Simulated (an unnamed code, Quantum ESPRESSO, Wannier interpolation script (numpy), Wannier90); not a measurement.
**free-standing square Ti monolayer, spacing 3.069 A: anisotropy of the anomalous Hall effect**

Aim: see how the Hall vector of free-standing square Ti monolayer, spacing 3.069 A follows the direction of the moments.

Calculated with the unnamed code; PBEsol, plane waves, spinors with spin–orbit coupling; Wannier interpolation.

### Step 1. The structure

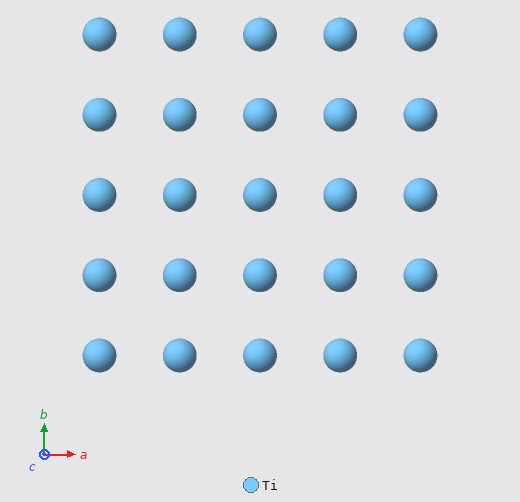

The cell as given, from above (titanium blue). 4×4×1 cells are drawn. Some periodic images of atoms are drawn too.

The cell holds 1 atom: 1 Ti. Its edges and angles: a = 3.069 Å, b = 3.069 Å, c = 14.000 Å, α = 90.0°, β = 90.0°, γ = 90.0°. model lattice. Vacuum lies along c.

Structure file:

```cif
data_structure
_symmetry_space_group_name_H-M 'P 1'
_symmetry_Int_Tables_number 1
_cell_length_a 3.0690
_cell_length_b 3.0690
_cell_length_c 14.0000
_cell_angle_alpha 90.000
_cell_angle_beta 90.000
_cell_angle_gamma 90.000
_cell_volume 131.86
loop_
_atom_site_label
_atom_site_type_symbol
_atom_site_fract_x
_atom_site_fract_y
_atom_site_fract_z
_atom_site_occupancy
Ti1 Ti 0.00000 0.00000 0.50000 1
```

 

### Step 2. The state with spin–orbit coupling, the unnamed code

Anomalous and spin Hall currents need spin–orbit coupling here, so the states are spinors from the start. The run fixes the density and the energy scale for the windows of the Wannier step. With the coupling on, the direction of the moments lowers the symmetry and decides which components may be finite. A path through the zone is solved too, as a test for the model.

Starting order: parallel moments, majority spin along (0.00, 0.00, 1.00).

Input file input.yaml:

```yaml
crystal:
  lattice:
    - [3.069, 0.0, 0.0]
    - [0.0, 3.069, 0.0]
    - [0.0, 0.0, 14.0]
  atoms:
    - { symbol: Ti, position: [0.0, 0.0, 0.5], spin: 1.0, spin_axis: [0.0, 0.0, 1.0] }
kpoints:
  mp_grid: { grid: [7, 7, 1] }
  band_path:
    path: [[0.0, 0.0, 0.0], [0.0, 0.5, 0.0], [0.5, 0.5, 0.0], [0.0, 0.0, 0.0]]
    npoints: 15
scf:
  occupations: { method: fermi_dirac, width: 0.05 }
  n_extra_bands: 16
  max_iter: 120
hamiltonian:
  xc: pbesol
  pseudopotentials: { kind: nc_fr }
magnetization:
  noncollinear: true
  spin_orbit: true
basis:
  ecutwfc: 910.0
output:
  write_bands: true
  eigenvalues: true
checkpoint:
  write: ck
```

Command:

```
> dft run input.yaml --threads 2 --pin off --max-ram 6144MiB --backend cpu --events-out ev --progress --plain --runs-dir out
```

Numbers of over 12 decimals in the logs are rounded to 6 here.

The program printed:

```text
Warning: basis.ecutwfc = 910 eV is below the records' recommended 1142.878222 eV, and the density's cutoff is lower with it unless basis.ecutrho_ratio is high enough to keep the records' density cutoff: compare with a run at a higher cutoff
scf.n_extra_bands = 16 over 12 filled bands (N_el = 12.0): the run solves 28 bands
Engine: dft, aarch64-unknown-linux-gnu
Pseudopotentials: kind: nc_fr
[...]
k-point 0: bands = [... 8 lower, -5.4105, -4.3054, -2.7945, -2.0056, -1.4398, -1.0211, -0.6860, -0.6534, ... 12 higher]
  k-point 1: bands = [... 8 lower, -5.0352, -3.9270, -2.6274, -1.8717, -1.7334, -0.8692, -0.6392, -0.4887, ... 12 higher]
  k-point 2: bands = [... 8 lower, -4.0587, -2.8998, -2.1968, -2.1893, -1.5179, -0.6292, -0.5864, -0.5539, ... 12 higher]
  k-point 9: bands = [... 8 lower, -2.7943, -1.9640, -1.9290, -1.8798, -0.8795, -0.2261, -0.1296, 0.1111, ... 12 higher]
[key lines of the parts left out:]
SCF converged after 14 iterations
Magnetization: |M| = 2.3195 μB,  M = (+0.0000, +0.0000, +2.3195) μB
Free energy (F): -1610.539756 eV
Fermi energy:    -1.486883 eV
```

Wall time 33 s (2 threads of Arm Neoverse V2, shared host); peak memory 0.84 GiB.

This step gave:

- Fermi energy: -1.487 eV
- magnetization: 2.319 μB

The run ends ferromagnetic, in the typed pattern.

The cutoff lies under the one recommended for these potentials, to save time; total energies need not be converged at it.

### Step 3. Wannier functions

The dense sums are done on a tight-binding model made from this coarse mesh. The frozen window covers the Fermi energy, where the model has to be best; the outer window reaches high to give the trial orbitals states to project on.

Trial orbitals: Ti 4s, Ti 4p and Ti 3d (18 spinor functions). The windows are counted from the Fermi energy of the run before: outer to 38.0 eV above it, frozen to 3.0 eV.

input.yaml, the sections that differ from step 2:

```yaml
kpoints:
  mp_grid: { grid: [7, 7, 1] }
checkpoint:
  read: ck
  post_process_only: true
output:
  wannier:
    kmesh: [5, 5, 1]
    projections:
      - { species: Ti, l: s, shell: 4 }
      - { species: Ti, l: p, shell: 4 }
      - { species: Ti, l: d, shell: 3 }
    seedname: w
    disentanglement:
      window: [-5.56, 36.51]
      frozen_window: [-5.56, 1.51]
      conv_tol: 1.0e-07
      mix: 1.0
    minimise: true
    conv_tol: 1.0e-05
    max_iter: 1500
    write_tb: true
    ahc: { kmesh: [15, 15, 1], sigma_tolerance_s_per_cm: 50.0 }
# crystal, scf, hamiltonian, magnetization, basis: as in step 2
```

The program printed:

```text
[...]
Ti: the file doesn't list 4p, so it is added from the neutral free atom
[...]
Crystal: 1 atoms, lattice volume = 131.863 Å³
Basis set: ecut = 910 eV, 8245 PW (Γ)
Bands: 28, of which v1, the nominal top of the filled ones, is band 12 counted from 1 (11 counted from 0)
Symmetry: 8 space group operations + 8 with time reversal
[...]
k-points: 10 of 49 (time reversal used)
[...]
Wannier search: line search 1 of at most 1500: gauge-dependent spread (as the search counts it) 12.6543676 Å², largest recent change 2.5e0 Å² and fall left 4.9e-2 Å² against conv_tol 1.0e-5 Å², 0 stops escaped
WARN: <dir> by an estimate from the overlaps, the levels of the selected subspace lie 0.025 eV from the frozen bands on average, midway between mesh points. Up to 0.02 eV counts as a good interpolation. More projections, another frozen window or a finer output.wannier.kmesh can bring them closer
[key lines of the parts left out:]
Magnetization: |M| = 2.3195 μB,  M = (-0.0000, +0.0000, +2.3195) μB
Free energy (F): -1610.539756 eV
Fermi energy:    -1.486883 eV
```

It took 5.2 min on 2 threads; peak memory 2.4 GiB.

Read from the output:

| Property | Result |
| --- | --- |
| gauge-invariant spread | 19.11 Å² |
| total spread | 24.43 Å² |
| line searches of the spread | 57 |
| subspace iterations | 52 |
| mean miss of frozen states between mesh points | 0.02513 eV |

The run warns that some states missed the solver's threshold; the test on the path below shows whether that reached the model.

### Step 4. Interpolation on dense meshes

Now the model is summed over the zone. Several meshes show the convergence; the finer ones use the symmetry of the state to skip equivalent points.

A script picks the subspace from the projections, lowers the spread by a short descent, and takes spin and orbital operators from the orthonormalised projections. Pairs of states closer than 0.02 eV are damped in the spin and orbital sums (the key broadening serves the optics alone). Meshes are rounded to multiples of the Wannier mesh, and the results are averaged over the point group, which imposes its zeros and equalities. The tops of the windows are set anew from the energies on the Wannier mesh. The cell holds 14.0 Å along the normal, vacuum included. Logs give S/cm of that cell; tables and results give the sheet's conductance, and components with a current or field along the normal have no meaning. The axis is that of the majority spin, which the programs print as a positive magnetization.

Input file berry.in:

```
seed = w
model = projections
fermi_energy = -1.48688
temperature = 300
threads = 2
electrons = 4
moments = -0.000 0.000 1.425
meshes = 55 55 1  115 115 1  170 170 1
reduce_mesh = true
outer_window = -5.56 36.46
frozen_window = -5.56 1.51
subspace_iterations = 15
spread_steps = 150
start = atomic
broadening = 0.2
plane = -0.5 -0.5 -0.0  1 0 0  0 1 0
plane_points = 61
node_window = 0.2
node_mesh = 14
tight_binding_limit = true
bands_file = bands.tsv
path = 0 0 0  0 0.5 0  0.5 0.5 0  0 0 0
check_window = 1.5
```

Command:

```
> python berry.py berry.in
```

The program printed:

```text
Wannier interpolation of Berry-phase quantities

 bands 171, functions 18, k-points 25 (5 5 1), neighbours 6
 states in the outer window: 130 to 162; frozen: 10 to 14
 subspace: Omega_I = 18.8868 A^2 after 15 iterations; least singular value of the projections 1.17e-01; spread descent 150 steps; share on the trial orbitals 0.9626
 total spread 24.2273 A^2
   n      centre (A)                     spread (A^2)
   1    0.0038   -0.0323    5.9689     1.9285
   2   -0.2131   -0.0139    6.0132     1.7981
   3   -0.0250    0.0468    8.0880     1.9873
   4   -0.1012   -0.0180    8.1038     1.8758
   5   -0.4927   -0.5107    6.9412     1.3024
   6    0.4912    0.4545    6.6625     1.3352
[...]
sums are averaged over 16 operations of the point group (8 with time reversal)
 Fermi level of the model for 4 electrons at 300 K: -1.5104 eV (-24 meV from the typed one)

 bands on the path within 1.5 eV of the Fermi level: miss against the run's own, r.m.s. 21.4 meV, largest 175 meV (727 levels)
 model ready after 4 s

 anomalous Hall conductivity at the Fermi level (S/cm)
   mesh            T = 0: yz          zx          xy    |  T: yz          zx          xy       seconds   points summed
   55   55    1          0.0         0.0        10.5  |         0.0         0.0        10.0       0.7      3025
  115  115    1          0.0         0.0        12.8  |         0.0         0.0         8.0       0.5      1950
  170  170    1          0.0         0.0        12.7  |         0.0         0.0        14.4       1.0      4275
 mesh 55 55 1: spin Hall z:xy x:yz y:zx      -8.5      -0.5      -0.9; orbital     797.4     -21.4     345.9; Nernst   0.000   0.000  -0.006
 mesh 115 115 1: spin Hall z:xy x:yz y:zx      -9.0      -0.4      -0.9; orbital     797.3     -21.3     346.1; Nernst   0.000   0.000   0.082
 mesh 170 170 1: spin Hall z:xy x:yz y:zx      -9.0      -0.5      -0.9; orbital     797.5     -21.3     346.1; Nernst   0.000   0.000   0.026
 without the off-diagonal position elements, mesh 115 115 1, at T:         0.0         0.0         9.0
 largest part removed by the averaging on the shifted mesh 55 55 1 (noise of model and mesh): ahc 0, shc 18, ohc 16

 at the Fermi level, T = 300 K: states below 4.000, density of states 2.466 /eV a cell
 anomalous Nernst conductivity yz zx xy (A/(m K)):     0.000     0.000     0.026
 plasma energies xx yy zz (eV):    2.760    2.760    0.000
 spin moment of the model (muB):    0.000    0.000    2.301
 orbital moment about the atoms (muB):   0.0000   0.0000  -0.0346
 spin Hall conductivity ((hbar/e) S/cm); rows current, columns field
   x         0.0        0.0        0.0
             0.0        0.0       -0.5
             0.0        0.9        0.0
   y         0.0        0.0        0.5
             0.0        0.0        0.0
            -0.9        0.0        0.0
   z         0.0       -9.0        0.0
             9.0        0.0        0.0
             0.0        0.0        0.0
 orbital (atom-centred) Hall conductivity ((hbar/e) S/cm); rows current, columns field
   x         0.0        0.0        0.0
             0.0        0.0      -21.3
             0.0     -346.1        0.0
   y         0.0        0.0       21.3
             0.0        0.0        0.0
           346.1        0.0        0.0
   z         0.0      797.5        0.0
          -797.5        0.0        0.0
             0.0        0.0        0.0
[...]
curvature map on 61 x 61 points: largest |Omega| x y z (A^2)        0.2        0.1        0.6

 touching points of neighbouring bands within 0.2 eV: 4 found (0 s; the search isn't exhaustive)
    k (fractional)              lower band  E-EF (eV)  Chern number
  -0.4628   0.0580   0.0000        3       0.087 line or unresolved
  -0.2022   0.3708   0.0000        3      -0.193 line or unresolved
  -0.2709   0.2390   0.0000        5       0.160 line or unresolved
   0.2662  -0.2421   0.0000        5       0.157 line or unresolved

 done after 8 s
```

Wall time 7.9 s (2 threads); peak memory 0.38 GiB; 10 s of CPU time.

Counting electrons on the dense mesh moves the Fermi energy by -24 meV from the typed one; the mesh and smearing of the self-consistent run and the miss of the model all enter. All sums of the script use the moved value.

The model follows the run's bands within 1.5 eV of the Fermi energy to 21 meV r.m.s. and 175 meV at worst, inside the 50 and 400 meV that were set as limits.

On the meshes from coarse to fine the Hall conductance at 300 K reads 0.036, 0.029 and 0.052 e²/h. The value is small, and the last step changes it by about 0.02.

On the meshes from coarse to fine the spin Hall component z:xy at 300 K reads -0.031, -0.033 and -0.033 (hbar/e) e²/h. The value is small.

T = 300 K, mesh [170, 170, 1]. Anomalous Hall conductivity, xy against shift of the Fermi energy, zero at the neutral filling:

| shift of the Fermi energy (eV) | anomalous Hall conductivity, xy (e²/h) |
| --- | --- |
| -1.4 | 0.00300 |
| -1.2 | 0.00800 |
| -1.0 | 0.019 |
| -0.8 | 0.019 |
| -0.6 | 0.647 |
| -0.4 | 0.299 |
| -0.2 | 0.092 |
| 0.0 | 0.0520 |
| 0.2 | 0.068 |
| 0.4 | -0.198 |
| 0.6 | -0.364 |
| 0.8 | 0.02 |
| 1.0 | -0.059 |
| 1.2 | -0.205 |
| 1.4 | -0.395 |

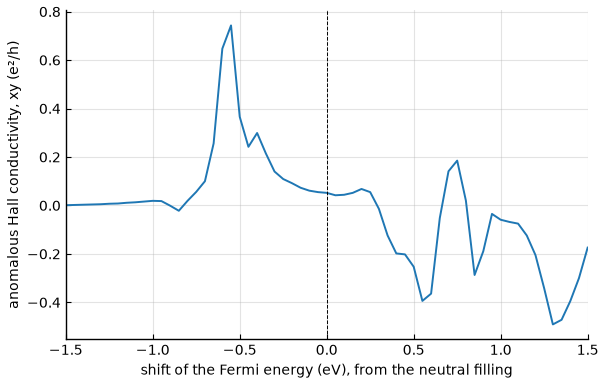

Anomalous Hall conductivity, xy against shift of the Fermi energy.

T = 300 K, mesh [170, 170, 1]. Spin Hall conductivity, z:xy against shift of the Fermi energy, zero at the neutral filling:

| shift of the Fermi energy (eV) | spin Hall conductivity, z:xy ((hbar/e) e²/h) |
| --- | --- |
| -1.4 | -0.00200 |
| -1.2 | -0.004 |
| -1.0 | -0.01 |
| -0.8 | -0.026 |
| -0.6 | -0.224 |
| -0.4 | -0.21 |
| -0.2 | -0.062 |
| 0.0 | -0.0330 |
| 0.2 | -0.056 |
| 0.4 | -0.046 |
| 0.6 | -0.138 |
| 0.8 | 0.053 |
| 1.0 | -0.04 |
| 1.2 | -0.0270 |
| 1.4 | -0.0740 |

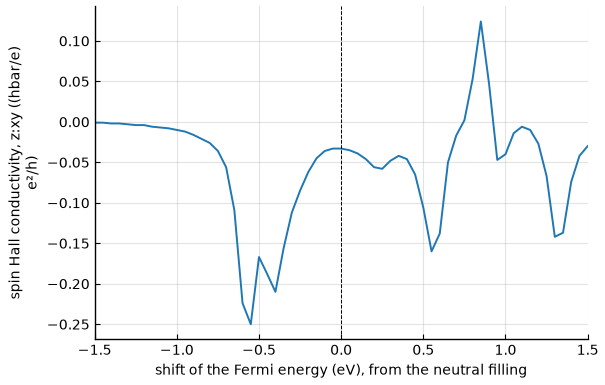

Spin Hall conductivity, z:xy against shift of the Fermi energy.

### Step 5. The state with spin–orbit coupling, the unnamed code

The moments are set along another axis, and the chain is run anew.

Starting order: parallel moments, majority spin along (1.00, 0.00, 0.00).

input.yaml, the sections that differ from step 3:

```yaml
crystal:
  lattice:
    - [3.069, 0.0, 0.0]
    - [0.0, 3.069, 0.0]
    - [0.0, 0.0, 14.0]
  atoms:
    - { symbol: Ti, position: [0.0, 0.0, 0.5], spin: 1.0, spin_axis: [1.0, 0.0, 0.0] }
kpoints:
  mp_grid: { grid: [7, 7, 1] }
  band_path:
    path: [[0.0, 0.0, 0.0], [0.0, 0.5, 0.0], [0.5, 0.5, 0.0], [0.0, 0.0, 0.0]]
    npoints: 15
output:
  write_bands: true
  eigenvalues: true
checkpoint:
  write: ck
# scf, hamiltonian, magnetization, basis: as in step 3
```

Command:

```
> dft run input.yaml --threads 2 --pin off --max-ram 6144MiB --backend cpu --events-out ev --progress --plain --runs-dir out
```

The program printed:

```text
[...]
Crystal: 1 atoms, lattice volume = 131.863 Å³
Basis set: ecut = 910 eV, 8245 PW (Γ)
Bands: 28, of which v1, the nominal top of the filled ones, is band 12 counted from 1 (11 counted from 0)
Symmetry: 4 space group operations + 4 with time reversal
[...]
k-points: 16 of 49
Projection manifold: j_resolved (fully-relativistic pseudo-atomic orbitals)
[...]
k-point 0: bands = [... 8 lower, -5.4102, -4.3051, -2.7941, -2.0051, -1.4396, -1.0203, -0.6724, -0.6636, ... 12 higher]
  k-point 1: bands = [... 8 lower, -5.0349, -3.9267, -2.6270, -1.8717, -1.7325, -0.8686, -0.6389, -0.4883, ... 12 higher]
  k-point 2: bands = [... 8 lower, -4.0584, -2.8994, -2.1964, -2.1891, -1.5171, -0.6304, -0.5852, -0.5534, ... 12 higher]
  k-point 15: bands = [... 8 lower, -2.7937, -1.9623, -1.9283, -1.8817, -0.8783, -0.2252, -0.1296, 0.1115, ... 12 higher]
[key lines of the parts left out:]
SCF converged after 14 iterations
Magnetization: |M| = 2.3195 μB,  M = (+2.3195, -0.0000, -0.0000) μB
Free energy (F): -1610.539866 eV
Fermi energy:    -1.486735 eV
```

Wall time 40 s (2 threads); peak memory 0.88 GiB; 79 s of CPU time.

Read from the output:

* Fermi energy: -1.487 eV
* magnetization: 2.320 μB

The run ends ferromagnetic, in the typed pattern.

[end of part 1 of 2]

[Logs and program files are shortened in this print: banners, set-up blocks, solver, clock and traceback lines can be left out without a mark of their own.]

[Logs are printed without paths, hosts, clocks, repeated set-up lines and the standing remarks that a program may print on its own settings, such as how far it seeks lower states.]

[Hosts, paths, dates, database ids (printed as entryN), source tags and the programs' standing remarks are cut or masked in the printed files.]

[Where a cell is said to come from a database of computed structures, the database is the Materials Project.]

[Lattice constants of own cells that a recipe calls measured were typed without a cited source.]

[This study's Quantum ESPRESSO runs used version 7.5.]
